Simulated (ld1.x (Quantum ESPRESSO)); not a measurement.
# Tc: generating and testing an RRKJ potential

Task: generate the file, and judge it by its errors in other configurations, its logarithmic derivatives, its ghosts and its cutoff.

Method: ld1.x (Quantum ESPRESSO) 7.5, PBEsol, scalar-relativistic.

**1. Settings**

The settings as typed:

| Item | Value |
| --- | --- |
| element | technetium (Tc, Z = 43) |
| type | norm-conserving RRKJ (Kleinman–Bylander form) |
| frozen core | [Ar] 3d10 |
| valence charge | 15 |
| reference configuration | 4s2 4p6 4d5.5 5s1.5 5p0 |
| partial waves | 4p (bound): rc 1.20 bohr; 4d (bound): rc 2.20 bohr; 4s (bound): rc 1.75 bohr |
| occupied shells without a wave | 5s |
| local potential | the s channel |
| core correction | not asked for |

The nodes and maxima of the atom's own shells, from an earlier all-electron run, set the scale for the radii.

All-electron outer shells of the reference configuration (PBEsol, scalar-relativistic, ld1.x):

| shell | level (eV) | outermost node (bohr) | outermost maximum (bohr) |
| --- | --- | --- | --- |
| 3p | -413.98 | 0.16 | 0.36 |
| 3d | -248.16 | – | 0.31 |
| 4s | -71.74 | 0.50 | 0.95 |
| 4p | -43.80 | 0.51 | 1.03 |
| 4d | -5.53 | 0.50 | 1.29 |
| 5s | -4.63 | 1.28 | 2.79 |
| 5p | -1.15 | 1.46 | 3.77 |

**2. Generating the potential**

Contents of Tc.in:

```
 &input
   title='Tc', zed=43., rel=1, dft='PBESOL', iswitch=3,
   config='[Kr] 4d5.5 5s1.5 5p0',
   nld=3, rlderiv=2.40, eminld=-7.0, emaxld=5.0, deld=0.02
 /
 &inputp
   pseudotype=2, tm=.false., rho0=0.01, lloc=0,
   nlcc=.false.,
   file_pseudopw='Tc.UPF', file_wfcaegen='ae.wfc', file_wfcncgen='nc.wfc', file_beta='beta', file_chi='chi'
 /
3
4P  2  1   6.00   0.00  1.20  1.20  0.0
4D  3  2   5.50   0.00  2.20  2.20  0.0
4S  1  0   2.00   0.00  1.75  1.75  0.0
 &test
   configts(1)='4s2 4p6 4d5.5 5s1.5 5p0'
 /
```

Command:

```console
ld1.x < Tc.in > Tc.out
```

What the program wrote to Tc.out (without the banner and most projector matrices):

```text
     Program LD1 v.7.5
     --------------------------- All-electron run ----------------------------

     Tc
     scalar relativistic calculation

     atomic number is 43.00
     dft =PBESOL   lsd =0 sic =0 latt =0  beta=0.20 tr2=1.0E-14
     Exchange-correlation= PBESOL
                           (   1   4  10   8   0   0   0)
     mesh =1231 r(mesh) = 100.86670 a.u. xmin = -7.00 dx = 0.01250
     1 Ry =  13.60569312 eV, c = 137.03599908

     n l     nl                  e(Ry)          e(Ha)          e(eV)
     1 0     1S 1( 2.00)     -1532.7661      -766.3831    -20854.3457
     2 0     2S 1( 2.00)      -218.5860      -109.2930     -2974.0135
     2 1     2P 1( 6.00)      -195.6579       -97.8290     -2662.0615
     3 0     3S 1( 2.00)       -37.9519       -18.9760      -516.3619
     3 1     3P 1( 6.00)       -30.4269       -15.2134      -413.9786
     4 0     4S 1( 2.00)        -5.2725        -2.6363       -71.7361
     4 1     4P 1( 6.00)        -3.2192        -1.6096       -43.7990
     3 2     3D 1(10.00)       -18.2392        -9.1196      -248.1570
     4 2     4D 1( 5.50)        -0.4067        -0.2034        -5.5341
     5 0     5S 1( 1.50)        -0.3405        -0.1702        -4.6324
     5 1     5P 1( 0.00)        -0.0847        -0.0423        -1.1522

     final scf error:  7.9E-15 reached in  28 iterations

     Etot =   -8566.734537 Ry,   -4283.367269 Ha, -116556.361181 eV

     Ekin =    8845.130331 Ry,    4422.565166 Ha,  120344.128921 eV
     Encl =  -20655.533069 Ry,  -10327.766534 Ha, -281032.844224 eV
     Eh   =    3495.687301 Ry,    1747.843650 Ha,   47561.248671 eV
     Exc  =    -252.019101 Ry,    -126.009551 Ha,   -3428.894550 eV

     normalization and overlap integrals

     s(1S/1S) =  1.000000  <r> =   0.0343  <r2> =    0.0016  r(max) =   0.0224
     s(2S/2S) =  1.000000  <r> =   0.1497  <r2> =    0.0264  r(max) =   0.1257
     s(2P/2P) =  1.000000  <r> =   0.1304  <r2> =    0.0208  r(max) =   0.1004
     s(3S/3S) =  1.000000  <r> =   0.4157  <r2> =    0.1979  r(max) =   0.3730
     s(3P/3P) =  1.000000  <r> =   0.4166  <r2> =    0.2019  r(max) =   0.3638
     s(4S/4S) =  1.000000  <r> =   1.0592  <r2> =    1.2721  r(max) =   0.9525
     s(4P/4P) =  1.000000  <r> =   1.1764  <r2> =    1.5883  r(max) =   1.0266
     s(3D/3D) =  1.000000  <r> =   0.3992  <r2> =    0.1912  r(max) =   0.3131
     s(4D/4D) =  1.000000  <r> =   1.7774  <r2> =    3.9347  r(max) =   1.2857
     s(5S/5S) =  1.000000  <r> =   3.3658  <r2> =   13.0446  r(max) =   2.7907
     s(5P/5P) =  1.000000  <r> =   4.9715  <r2> =   29.4331  r(max) =   3.7671

     ------------------------ End of All-electron run ------------------------

     --------------------- Generating NC pseudopotential ---------------------

      Generating local pot.: lloc=0, matching radius rcloc =   1.7500

      Wfc   4P  rcut= 1.208  Estimated cut-off energy=      121.19 Ry
      This function has    0 nodes for 0 < r <    1.208

      Wfc   4D  rcut= 2.201  Estimated cut-off energy=       48.47 Ry
      This function has    0 nodes for 0 < r <    2.201

     ------------------- End of pseudopotential generation -------------------

     [... the all-electron block is printed once more ...]


     Computing logarithmic derivative in   2.38708

       Warning: n=3, l=1 expected 1 nodes, found 2
       Setting wfc to zero for this iteration
       (This warning will only be printed once per wavefunction)

     Computing logarithmic derivative in   2.38708
     Computing the partial wave expansion
       no projector for channel:   0
     R is outside the sphere for l=    1 j= 0.00
     R is outside the sphere for l=    2 j= 0.00

     ---------------------- Testing the pseudopotential ----------------------

     Tc
     scalar relativistic calculation

     atomic number is 43.00   valence charge is 15.00
     dft =PBESOL   lsd =0 sic =0 latt =0  beta=0.20 tr2=1.0E-14
     mesh =1231 r(mesh) = 100.86670 xmin = -7.00 dx = 0.01250

     n l     nl             e AE (Ry)        e PS (Ry)    De AE-PS (Ry)
     1 0     4S   1( 2.00)       -5.27251       -5.27678        0.00427
     2 1     4P   1( 6.00)       -3.21917       -3.22318        0.00401
     3 2     4D   1( 5.50)       -0.40675       -0.40987        0.00312
     2 0     5S   1( 1.50)       -0.34048       -0.45639        0.11592  !
     3 1     5P   1( 0.00)       -0.08468       -0.08468        0.00000

     eps = 8.5E-15  iter = 58

     Etot =   -8566.734537 Ry,   -4283.367269 Ha, -116556.361181 eV
     Etotps =  -162.991799 Ry,     -81.495899 Ha,   -2217.616398 eV

     Ekin =      53.516584 Ry,      26.758292 Ha,     728.130215 eV
     Encl =    -329.518573 Ry,    -164.759286 Ha,   -4483.328582 eV
     Ehrt =     135.462504 Ry,      67.731252 Ha,    1843.061264 eV
     Ecxc =     -17.218529 Ry,      -8.609265 Ha,    -234.270023 eV
     Epseu=      -5.233785 Ry,      -2.616892 Ha,     -71.209271 eV

     ---------------------- End of pseudopotential test ----------------------
```

Wall time 4.6 s (1 thread, shared host). (Generation and the later configuration tests together.)

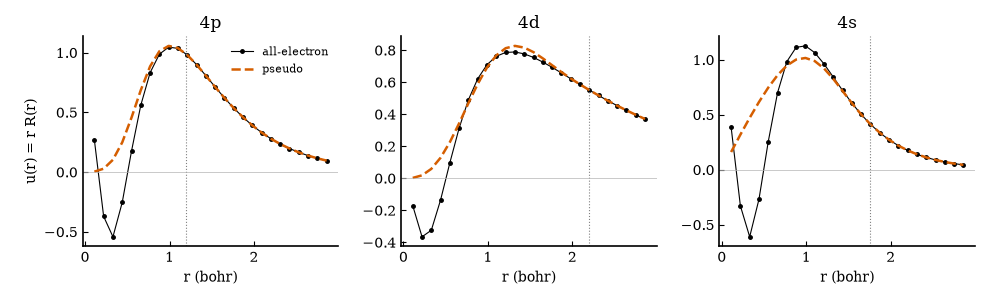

All-electron and pseudo partial waves (4p, 4d, 4s), with the matching radii dotted. The curves join 26 sampled radii, too few to resolve the innermost nodes.

**3. Configuration tests**

Contents of Tc.test.in:

```
 &input
   title='Tc', zed=43., rel=1, dft='PBESOL', iswitch=2,
   config='[Kr] 4d5.5 5s1.5 5p0'
 /
 &test
   file_pseudo='Tc.UPF', nconf=8,
   configts(1)='4s2 4p6 4d5.5 5s1.5 5p0',
   configts(2)='4s2 4p6 4d5 5s2 5p0',
   configts(3)='4s2 4p6 4d5 5s1 5p0',
   configts(4)='4s2 4p6 4d5 5s0 5p0',
   configts(5)='4s2 4p6 4d4 5s2 5p0',
   configts(6)='4s2 4p6 4d6 5s1 5p0',
   configts(7)='4s2 4p6 4d5 5s1 5p1',
   configts(8)='4s2 4p6 4d5 5s0 5p1'
 /
```

Command:

```console
ld1.x < Tc.test.in > Tc.test.out
```

Tc.test.out, the pseudopotential blocks, each with the warnings that came before it:

```text
     Warning: n=3, l=1 expected 1 nodes, found 2
     ---------------------- Testing the pseudopotential ----------------------

     Tc
     scalar relativistic calculation

     atomic number is 43.00   valence charge is 15.00
     dft =PBESOL   lsd =0 sic =0 latt =0  beta=0.20 tr2=1.0E-14
     mesh =1231 r(mesh) = 100.86670 xmin = -7.00 dx = 0.01250

     n l     nl             e AE (Ry)        e PS (Ry)    De AE-PS (Ry)
     1 0     4S   1( 2.00)       -5.27251       -5.27678        0.00427
     2 1     4P   1( 6.00)       -3.21917       -3.22318        0.00401
     3 2     4D   1( 5.50)       -0.40675       -0.40987        0.00312
     2 0     5S   1( 1.50)       -0.34048       -0.45639        0.11592  !
     3 1     5P   1( 0.00)       -0.08468       -0.08468        0.00000

     eps = 3.0E-15  iter = 78

     Etot =   -8566.734537 Ry,   -4283.367269 Ha, -116556.361181 eV
     Etotps =  -162.991799 Ry,     -81.495899 Ha,   -2217.616398 eV

     Ekin =      53.516584 Ry,      26.758292 Ha,     728.130215 eV
     Encl =    -329.518573 Ry,    -164.759286 Ha,   -4483.328582 eV
     Ehrt =     135.462504 Ry,      67.731252 Ha,    1843.061264 eV
     Ecxc =     -17.218529 Ry,      -8.609265 Ha,    -234.270023 eV
     Epseu=      -5.233785 Ry,      -2.616892 Ha,     -71.209271 eV

     ---------------------- End of pseudopotential test ----------------------

     Warning: convergence not achieved
     ---------------------- Testing the pseudopotential ----------------------

     Tc
     [...]
     n l     nl             e AE (Ry)        e PS (Ry)    De AE-PS (Ry)
     1 0     4S   1( 2.00)       -5.38861       -5.35303       -0.03558  !
     2 1     4P   1( 6.00)       -3.32950       -3.29871       -0.03079  !
     3 2     4D   1( 5.00)       -0.49027       -0.46825       -0.02201  !
     2 0     5S   1( 2.00)       -0.37346       -0.48587        0.11241  !
     3 1     5P   1( 0.00)       -0.10128       -0.10128        0.00000

     eps = 6.6E-14  iter =201

     Etot =   -8566.688916 Ry,   -4283.344458 Ha, -116555.740469 eV
     Etotps =  -163.007918 Ry,     -81.503959 Ha,   -2217.835715 eV
     dEtot_ae =       0.045622 Ry
     dEtot_ps =      -0.016119 Ry,   Delta E=       0.061741 Ry

     [...]
     ---------------------- End of pseudopotential test ----------------------

     Warning: convergence not achieved
     Warning: n=2, l=0 expected 1 nodes, found 2
     ---------------------- Testing the pseudopotential ----------------------

     Tc
     [...]
     n l     nl             e AE (Ry)        e PS (Ry)    De AE-PS (Ry)
     1 0     4S   1( 2.00)       -5.94560       -5.98680        0.04120  !
     2 1     4P   1( 6.00)       -3.88753       -3.92795        0.04041  !
     3 2     4D   1( 5.00)       -1.03749       -1.07301        0.03552  !
     2 0     5S   1( 1.00)       -0.84008       -1.01919        0.17911  !
     3 1     5P   1( 0.00)       -0.50251       -0.50251        0.00000

     eps = 1.4E-13  iter =201

     Etot =   -8566.086543 Ry,   -4283.043271 Ha, -116547.544766 eV
     Etotps =  -162.260847 Ry,     -81.130424 Ha,   -2207.671291 eV
     dEtot_ae =       0.647995 Ry
     dEtot_ps =       0.730952 Ry,   Delta E=      -0.082957 Ry

     [...]
     ---------------------- End of pseudopotential test ----------------------

     Warning: convergence not achieved
     ---------------------- Testing the pseudopotential ----------------------

     Tc
     [...]
     n l     nl             e AE (Ry)        e PS (Ry)    De AE-PS (Ry)
     1 0     4S   1( 2.00)       -6.58101       -6.72025        0.13924  !
     2 1     4P   1( 6.00)       -4.52292       -4.65348        0.13057  !
     3 2     4D   1( 5.00)       -1.65310       -1.76000        0.10690  !
     2 0     5S   1( 0.00)       -1.34717       -1.61208        0.26491  !
     3 1     5P   1( 0.00)       -0.95185       -0.95185        0.00000

     eps = 3.8E-13  iter =201

     Etot =   -8564.995815 Ry,   -4282.497908 Ha, -116532.704661 eV
     Etotps =  -160.949863 Ry,     -80.474931 Ha,   -2189.834438 eV
     dEtot_ae =       1.738722 Ry
     dEtot_ps =       2.041936 Ry,   Delta E=      -0.303214 Ry

     [...]
     ---------------------- End of pseudopotential test ----------------------

     ---------------------- Testing the pseudopotential ----------------------

     Tc
     [...]
     n l     nl             e AE (Ry)        e PS (Ry)    De AE-PS (Ry)
     1 0     4S   1( 2.00)       -6.22872       -6.16877       -0.05995  !
     2 1     4P   1( 6.00)       -4.15563       -4.10787       -0.04775  !
     3 2     4D   1( 4.00)       -1.24756       -1.21821       -0.02935  !
     2 0     5S   1( 2.00)       -0.93407       -1.10138        0.16731  !
     3 1     5P   1( 0.00)       -0.56737       -0.56737        0.00000

     eps = 8.5E-15  iter = 16

     Etot =   -8565.832361 Ry,   -4282.916181 Ha, -116544.086449 eV
     Etotps =  -162.175915 Ry,     -81.087958 Ha,   -2206.515737 eV
     dEtot_ae =       0.902176 Ry
     dEtot_ps =       0.815884 Ry,   Delta E=       0.086293 Ry

     [...]
     ---------------------- End of pseudopotential test ----------------------

     Warning: convergence not achieved
     ---------------------- Testing the pseudopotential ----------------------

     Tc
     [...]
     n l     nl             e AE (Ry)        e PS (Ry)    De AE-PS (Ry)
     1 0     4S   1( 2.00)       -5.16542       -5.20400        0.03857  !
     2 1     4P   1( 6.00)       -3.11710       -3.15126        0.03416  !
     3 2     4D   1( 6.00)       -0.32992       -0.35462        0.02471  !
     2 0     5S   1( 1.00)       -0.30876       -0.42800        0.11924  !
     3 1     5P   1( 0.00)       -0.06886       -0.06886        0.00000

     eps = 2.9E-13  iter =201

     Etot =   -8566.756227 Ry,   -4283.378114 Ha, -116556.656287 eV
     Etotps =  -162.961729 Ry,     -81.480864 Ha,   -2217.207274 eV
     dEtot_ae =      -0.021690 Ry
     dEtot_ps =       0.030070 Ry,   Delta E=      -0.051760 Ry

     [...]
     ---------------------- End of pseudopotential test ----------------------

     Warning: convergence not achieved
     ---------------------- Testing the pseudopotential ----------------------

     Tc
     [...]
     n l     nl             e AE (Ry)        e PS (Ry)    De AE-PS (Ry)
     1 0     4S   1( 2.00)       -5.49645       -5.98680        0.49034  !
     2 1     4P   1( 6.00)       -3.43754       -3.92795        0.49041  !
     3 2     4D   1( 5.00)       -0.59081       -1.07301        0.48220  !
     2 0     5S   1( 1.00)       -0.44103       -1.01919        0.57816  !
     3 1     5P   1( 1.00)       -0.15452       -0.15452        0.00000

     eps = 2.7E-13  iter =201

     Etot =   -8566.409499 Ry,   -4283.204750 Ha, -116551.938814 eV
     Etotps =  -162.415371 Ry,     -81.207686 Ha,   -2209.773702 eV
     dEtot_ae =       0.325038 Ry
     dEtot_ps =       0.576428 Ry,   Delta E=      -0.251390 Ry

     [...]
     ---------------------- End of pseudopotential test ----------------------

     Warning: convergence not achieved
     Warning: n=3, l=2 expected 0 nodes, found 1
     ---------------------- Testing the pseudopotential ----------------------

     Tc
     [...]
     n l     nl             e AE (Ry)        e PS (Ry)    De AE-PS (Ry)
     1 0     4S   1( 2.00)       -6.04076       -6.72025        0.67949  !
     2 1     4P   1( 6.00)       -3.98235       -4.65348        0.67114  !
     3 2     4D   1( 5.00)       -1.12358       -1.76000        0.63642  !
     2 0     5S   1( 0.00)       -0.89717       -1.16632        0.26915  !
     3 1     5P   1( 1.00)       -0.55361       -0.55361        0.00000

     eps = 2.4E-13  iter =201

     Etot =   -8565.745937 Ry,   -4282.872969 Ha, -116542.910594 eV
     Etotps =  -161.503477 Ry,     -80.751739 Ha,   -2197.366749 eV
     dEtot_ae =       0.988600 Ry
     dEtot_ps =       1.488322 Ry,   Delta E=      -0.499722 Ry

     [...]
     ---------------------- End of pseudopotential test ----------------------
```

2 tests gave no usable energy difference (4s2 4p6 4d5 5s1 5p1; 4s2 4p6 4d5 5s0 5p1).

Energies count from the reference configuration 4s2 4p6 4d5.5 5s1.5 5p0; the error is all-electron less pseudo. A star marks tests that logged a warning.

```csv
valence configuration,charge,ΔE all-electron (eV),error AE − PS (meV)
4s2 4p6 4d5 5s2 5p0 *,0,0.621,+840
4s2 4p6 4d5 5s1 5p0 *,+1,8.816,-1129
4s2 4p6 4d5 5s0 5p0 *,+2,23.657,-4125
4s2 4p6 4d4 5s2 5p0,+1,12.275,+1174
4s2 4p6 4d6 5s1 5p0 *,0,-0.295,-704
```

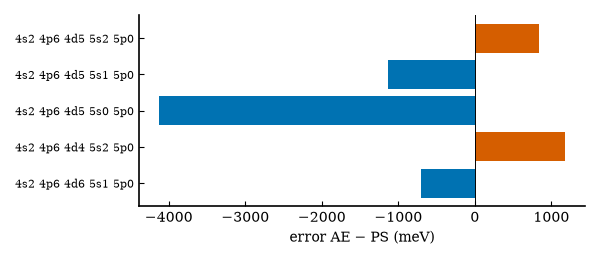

Error of the potential in each test configuration.

**4. Scattering by logarithmic derivatives**

Taken from the files of the generation run. The phase is arctan(r·u′/u) with u = r·R, unwrapped, with energies in Ry. A pole is an energy at which the radial function vanishes at the test radius. The pseudo phase is shifted by a multiple of π to meet the all-electron one at the reference energy. Levels narrower than the energy grid can be missing from the poles. The last column is the largest difference on the grid between −1 and +1 Ry.

```tsv
channel	radius (bohr)	reference (Ry)	poles AE	poles PS	window around the reference with phases within 0.05 rad (Ry)	largest difference near zero (rad)
s	2.39	-5.27	-5.21, 3.64	-5.21, 1.94	-5.3 to -1.6	0.904
p	2.39	-3.22	-3.07	-3.07, 4.07	-3.3 to -0.3	0.431
d	2.39	-0.41	0.24	0.22	below 1.8	0.019
```

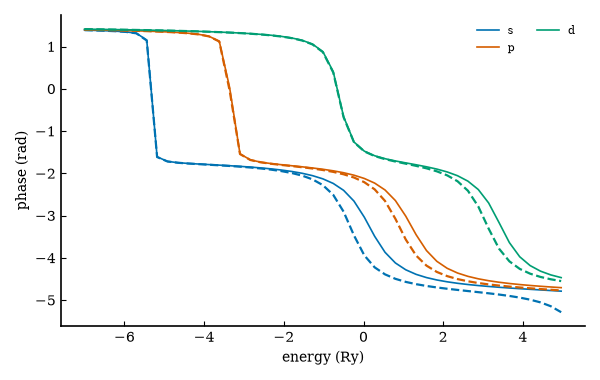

Phases by channel: all-electron solid, pseudo dashed.

**5. Cutoff and ghost test in a Bessel basis**

This step uses the generator's waves and projectors in a separate script. Basis: spherical Bessel functions vanishing at 20 bohr, q² up to the cutoff; potential fixed at the reference.

All-electron valence levels (Ry): 4p -3.2192, 5p -0.0847, 4d -0.4068, 4s -5.2725, 5s -0.3405. The lowest levels of each channel (Ry) by cutoff; the last column sums, over occupied levels, occupation times the distance from the level at 400 Ry. A positive value at high cutoff is not a bound level.

| cutoff (Ry) | p #1 | p #2 | d #1 | s #1 | s #2 | f #1 | Σ f·Δε (mRy) |
| --- | --- | --- | --- | --- | --- | --- | --- |
| 8 | -2.4200 | -0.0431 | -0.0240 | -5.1888 | -0.3823 | 0.1086 | 7201.1 |
| 15 | -3.0017 | -0.0745 | -0.2450 | -5.2192 | -0.4476 | 0.1086 | 2337.5 |
| 21 | -3.0321 | -0.0795 | -0.3716 | -5.2502 | -0.4518 | 0.1086 | 1390.2 |
| 35 | -3.0724 | -0.0815 | -0.4081 | -5.2722 | -0.4546 | 0.1086 | 899.4 |
| 45 | -3.1230 | -0.0860 | -0.4082 | -5.2726 | -0.4557 | 0.1086 | 592.6 |
| 60 | -3.1779 | -0.0930 | -0.4082 | -5.2743 | -0.4558 | 0.1086 | 259.3 |
| 80 | -3.2152 | -0.0983 | -0.4082 | -5.2746 | -0.4560 | 0.1086 | 34.8 |
| 100 | -3.2205 | -0.0989 | -0.4082 | -5.2746 | -0.4560 | 0.1086 | 2.9 |
| 110 | -3.2207 | -0.0989 | -0.4082 | -5.2746 | -0.4560 | 0.1086 | 2.1 |
| 140 | -3.2208 | -0.0989 | -0.4082 | -5.2746 | -0.4560 | 0.1086 | 1.2 |
| 160 | -3.2209 | -0.0989 | -0.4082 | -5.2746 | -0.4560 | 0.1086 | 0.4 |
| 200 | -3.2210 | -0.0989 | -0.4082 | -5.2746 | -0.4560 | 0.1086 | 0.2 |
| 400 | -3.2210 | -0.0989 | -0.4082 | -5.2746 | -0.4560 | 0.1086 | 0.0 |

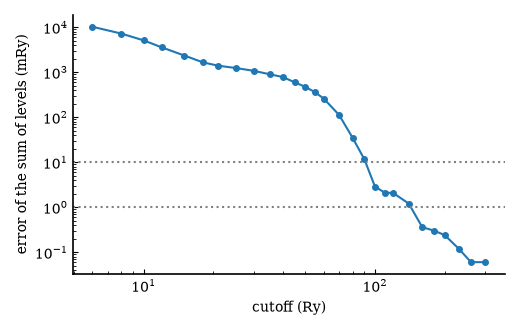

Occupation-weighted error of the valence levels against the cutoff; the dotted lines mark 10 and 1 mRy.

The sum stays within 10 mRy from 100 Ry and within 1 mRy from 160 Ry. The sum leaves out empty levels, which can need more. Ghost test: no level below the all-electron spectrum of its channel (p, d, s, f tested).

**6. Outcome**

```
                                                quantity                                                                                  value
               cutoffs for 10 and 1 mRy, occupied levels                                                                      100 Ry and 160 Ry
                                            bound ghosts                                                                             none found
                       largest miss of a reference level                                                                          1577 meV (5s)
                            largest test error (AE − PS)  -4125 meV, for 4s2 4p6 4d5 5s0 5p0 (one of 7 tests with a warning) (2 tests unsolved)
largest phase difference near zero energy, channels read                                                                              0.904 rad
```

In words: Already in the reference configuration the 5s level is off by 1577 meV; it has no partial wave or projector of its own. The worst unpolarised test, 4s2 4p6 4d5 5s0 5p0, is off by 4125 meV on 23.7 eV; by total energies transferability rates as poor. Of the tests 2 gave no usable energy difference, which is a warning in itself. The potential is hard: the looser tolerance needs 100 Ry. The slowest occupied level is 4p: taken alone it needs 100 Ry to come within 1 mRy, against 55 Ry for 4s. No bound ghost shows below the valence levels. Of the channels read, s scatters worst near zero energy, by up to 0.90 rad. In the s channel the atom's pole at 3.64 Ry sits lower, at 1.94 Ry, in the pseudo curve. These are tests on the free atom; a crystal test is still owed.
